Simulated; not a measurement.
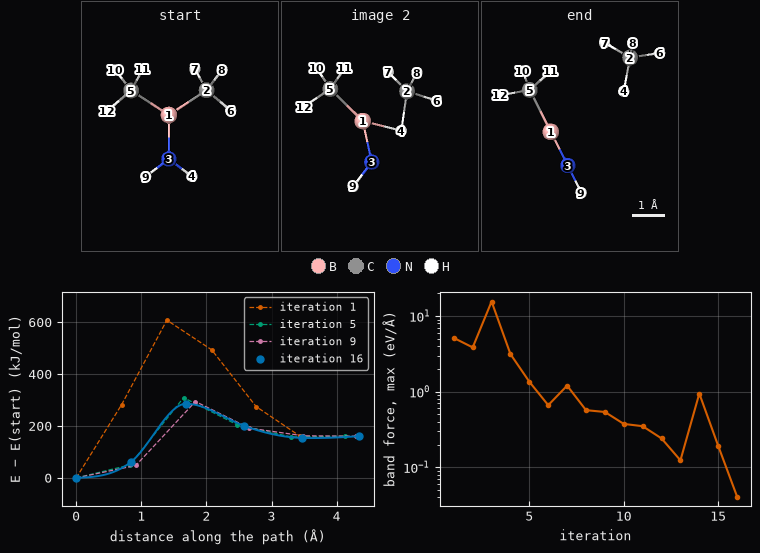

NEB run on C$_{2}$H$_{8}$BN. Images are numbered from 0 (start) to 5 (end). The plot follows the band through its iterations. A ball-and-stick model, seen at a tilt.

The calculation used an electronic-structure code, RKS SPW92 (LDA)/def2-SVP. Settings: 4 movable images; climbing image.

Q: How did the profile develop, and is the result final?

A: The run is converged, with reservations. The band converged in 16 iterations. The largest component of the band force went from 5.1 to 0.041 eV/Å. The climbing image converged on the top of the path. The largest force component is 0.80 eV/Å at the start and 0.82 eV/Å at the end; unless such forces sit on atoms held in place, that end is no minimum, and the barrier measured from it can be far off. The first iteration put the highest image at 608.3 kJ/mol. The energy climbs by 285.9 kJ/mol to image 2 and then falls by 124.9 kJ/mol, so the end point sits at +161.0 kJ/mol.

Timing: the run behind this (12 atoms in its input) needed 49 s (wall time) on 4 threads of Arm Neoverse V1. The command was `dft run in.yaml --threads 4 --pin off --events-out ev --progress --plain --max-ram 9574MiB`. The host was shared with other jobs. The program was a development build.
